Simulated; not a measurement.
**Single-point calculation of Ru**

- system: Ru (1 atom in the cell)
- method: DFT PBE, scalar-relativistic, plane waves, PAW, no spin polarisation

The structure was built on a prototype by a generator; it need not be a known phase.

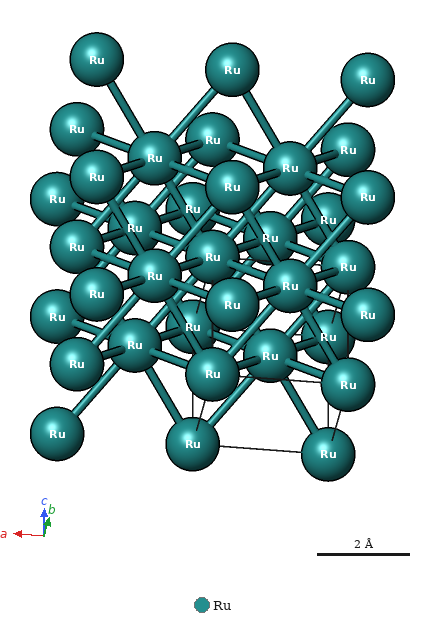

*The structure (ball-and-stick view of the cell 2 times as large as that of the calculation, set on its symmetry axes, repeated 2 × 2 × 2, seen at an oblique angle).*

The input:
```yaml
crystal:
  lattice:
    - [-1.5000148147, 1.5000148147, 1.5000148147]
    - [1.5000148147, -1.5000148147, 1.5000148147]
    - [1.5000148147, 1.5000148147, -1.5000148147]
  atoms:
    - { symbol: Ru, position: [0.0, 0.0, 0.0] }
basis:
  ecutwfc: 420
  ecutrho_ratio: 4
kpoints:
  mp_grid: { grid: [10, 10, 10] }
hamiltonian:
  xc: pbe
scf:
  occupations: { method: gaussian, width: 0.05 }
output:
  forces: true
  stress: true
  eigenvalues: true
```

Hardware: 4 threads of an x86-64 CPU, shared host.

The program's output:
```
Engine: dft, x86_64-unknown-linux-gnu
Pseudopotentials: kind: paw
Pseudopotential: Ru, paw, valence charge 16, recommended cutoff 420 eV (normal), Ru.paw
Functional definition: PBE
  parameter kappa = 0.804
  parameter beta = 0.06672455060314922
  exchange = pbe_x(kappa = kappa, mu = beta*pi^2/3)
  correlation = pbe_c(beta = beta)
Crystal: 1 atoms, lattice volume = 13.500 Å³
Basis set: ecut = 420 eV, 249 PW (Γ), exchange–correlation on 36×36×36 points (8 copies of the dense FFT grid, shifted against one another)
Bands: 12, of which v1, the nominal top of the filled ones, is band 8 counted from 1 (7 counted from 0)
Symmetry: 48 space group operations
Space group: Im-3m (ITA 229), of the structure as read, at distance tolerance 2.4e-5 Å
k-points: 47 of 1000
Non-local potential: Ru, projectors of the file, l = 0: 3, l = 1: 2, l = 2: 2, l = 3: 1
PAW form: soft (Blöchl's): semilocal exchange-correlation on the pseudo side does not see the compensation charge
PAW one-centre angular grid: Ru, 590 points (default); XC on 64 Gauss nodes
Initial density: superposition of atomic densities (neutral atoms: chi_scale 0, normalization atom), corrected by the library's trained network
Initial wavefunctions: pseudopotential atomic-orbital guess
Functional: x = pbe(κ = 0.804, μ = 0.2195149727645171), c = pbe(β = 0.06672455060314922)
SCF iter   1: F=—  HF=-5878.025070 eV  |F-HF|=—  |Δ(HF+E_count)|=         —  Δρ=7.56e-3  dr2=1.37e-3  ethr=1.77e-3  ⟨swp⟩=5.3  Hψ=3131  notcnv=0
preconditioner: auto → none  [metal: Δε(μ)=0.002 eV  Ē_g=11.394 eV  σ=0.050 eV  W_gap=0.02  n_scr=0 (ndim 8)  ℏωp=28.6 eV  f_vac=0.000  D(μ)=2.13/eV (n_scr^D=42)]
SCF iter   2: F=—  HF=-5878.024626 eV  |F-HF|=—  |Δ(HF+E_count)|=   4.44e-4  Δρ=3.74e-3  dr2=3.56e-4  ethr=8.58e-6  ⟨swp⟩=2.2  Hψ=1250  notcnv=0
SCF iter   3: F=—  HF=-5878.024734 eV  |F-HF|=—  |Δ(HF+E_count)|=   1.09e-4  Δρ=1.09e-3  dr2=1.48e-4  ethr=2.23e-6  ⟨swp⟩=2.4  Hψ=849  notcnv=0
SCF iter   4: F=—  HF=-5878.024686 eV  |F-HF|=—  |Δ(HF+E_count)|=   4.84e-5  Δρ=2.14e-4  dr2=4.90e-6  ethr=9.24e-7  ⟨swp⟩=2.4  Hψ=801  notcnv=0
SCF iter   5: F=—  HF=-5878.024681 eV  |F-HF|=—  |Δ(HF+E_count)|=   5.38e-6  Δρ=3.13e-5  dr2=4.08e-8  ethr=3.06e-8  ⟨swp⟩=2.4  Hψ=858  notcnv=0
SCF iter   6: F=-5878.024681 eV  HF=-5878.024681 eV  |F-HF|=1.94e-9  |Δ(HF+E_count)|=   3.06e-8  Δρ=4.71e-6  dr2=2.69e-9  ethr=2.55e-10  ⟨swp⟩=3.0  Hψ=2054  notcnv=0
SCF 1 converged in 6 iterations: F = -5878.024681 eV  dr2 = 2.69e-9
  greatest PAW one-centre occupation: 0.998 electrons in one spin orbital (limit 2), on the Ru atom at site 0 (counted from 0), in its partial waves of l = 0
```

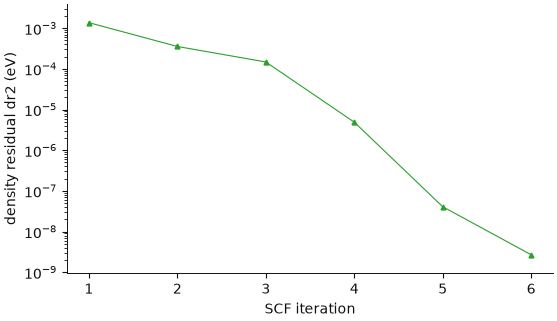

*Convergence of the self-consistent field: density residual dr2 against the SCF iteration.*

The residual falls at every step.

```
SCF converged after 6 iterations
Free energy (F): -5878.024681 eV
Harris-Foulkes:  -5878.024681 eV  (|F-HF|=1.94e-9)
Internal energy: -5878.021979 eV  (E = F + TS)
E sigma→0 (E₀):  -5878.023330 eV
Entropy (-TS):   -0.002701 eV (-2.701 meV/atom)
Fermi energy:    23.829420 eV
--- Per-component energies (eV) ---
  E_band       = -48.699169
  E_kinetic    = 515.701185
  E_local      = -1253.424506  (includes V_loc(G=0)·N_el)
  E_nonlocal   = 344.218202
  E_hartree    = 403.294037
  E_xc         = -190.773059
  E_vxc        = -239.530882  (∫ρ·V_xc dr)
  E_paw        = -3461.169745  (= ΣΔE_a)
  E_vpaw       = -222.253075  (= ΣTr[D̂ρ^β])
  E_aug_tail   = -0.000193  (compensation charges beyond the density's cutoff)
  E_ewald      = -2235.867901
  E_smearing   = -0.002701  (= −TS)
  E_closure    = -0.000000  (closes the sum)
  Σ components = -5878.024681   (vs F -5878.024681, Δ=0.00e0)
--- Forces (eV/Å), atoms counted from 1 ---
  atom   1  Ru     0.00000000     0.00000000    -0.00000000
  max |Σ_I F_I| component: 7.40e-32 eV/Å
--- Stress (GPa, compression-positive) ---
       16.713202       0.000000       0.000000
       -0.000000      16.713202      -0.000000
       -0.000000      -0.000000      16.713202
  P = ⅓ Tr σ = 16.7132 GPa (167.132 kbar)
--- Band table (eV; the first three rows and the last of 47) ---
  k-point 0: bands = ["-49.3391", "-18.6991", "-18.6991", "-18.6991", "15.6727", "20.9088", "20.9088", "20.9088", "23.7456", "23.7456", "40.7750", "40.7750"]
  k-point 1: bands = ["-49.3201", "-18.8095", "-18.7345", "-18.6996", "16.1159", "20.7013", "20.8889", "21.3023", "23.4928", "23.7599", "40.9961", "41.2578"]
  k-point 2: bands = ["-49.2703", "-19.0932", "-18.8261", "-18.7008", "17.1823", "20.1959", "20.8489", "22.4190", "23.2237", "23.8276", "40.8735", "41.3650"]
  k-point 46: bands = ["-48.9932", "-19.4758", "-19.4758", "-19.4758", "17.2620", "17.2620", "25.7732", "25.7732", "25.7732", "33.3707", "33.3707", "33.3707"]
```

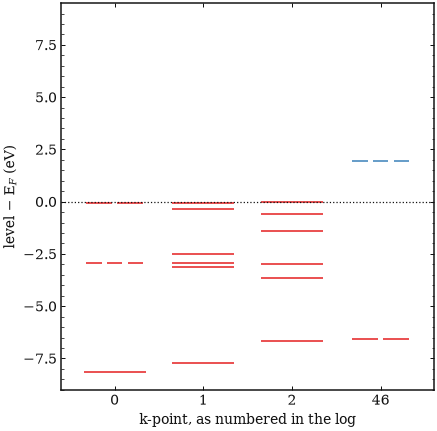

*Kohn–Sham levels near the Fermi level (dotted) at the few k-points that the log prints; levels within 0.02 eV of each other stand side by side.*

The system is metallic on the full mesh.

Summary:

- outcome: converged
- space group (tolerance 0.01 Å): Im-3m (229)
- electrons treated: 16
- free energy: −5878.0247 eV
- Fermi energy: 23.829 eV
- gap on the k-point mesh: none (metallic)
- pressure: 16.71 GPa
- largest force (length of the vector): under 0.001 eV/Å
- wall time: 0.59 s (CPU time 1.2 s)
- peak memory: 0.33 GiB

Notes:

The cell is under a pressure of 16.7 GPa at this level, so it is not at its equilibrium volume.
